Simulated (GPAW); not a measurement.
# Across a slab of SnSe

SnSe in the cubic space group Fm3̄m, with a = 5.994 Å. An unrelaxed 12.0 Å thick slab with its faces normal to [001] was run with PBE in GPAW. The curves are averages over planes parallel to the faces: above, the electron density less that of free spherical atoms; below, what this does to the electrostatic potential. Grey lines mark the atomic planes; the vacuum lies on both sides.

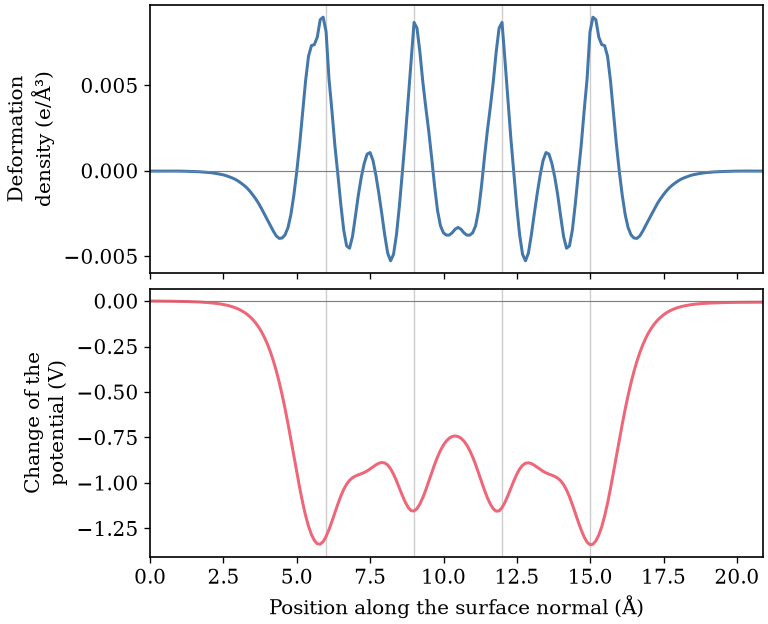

Averaged over the slab the potential changes by −1.04 V. Superposed free atoms alone have a mean inner potential of 16.10 V, so the slab comes to 15.06 V. The inner potential measures how far the electron clouds reach out, and bonding draws them in.

Values given without a source come from calculations.

Wall times of the underlying runs (GPAW, PBE, SnSe, cutoff 450 eV), all on 4 MPI ranks of Arm Neoverse N1, shared host:

| run | atoms | k-mesh | wall time |
| --- | --- | --- | --- |
| SCF and density | 2 | 6×6×6 | 7.6 s |
| slab of the crystal | – | 3×3×1 | 81 s |
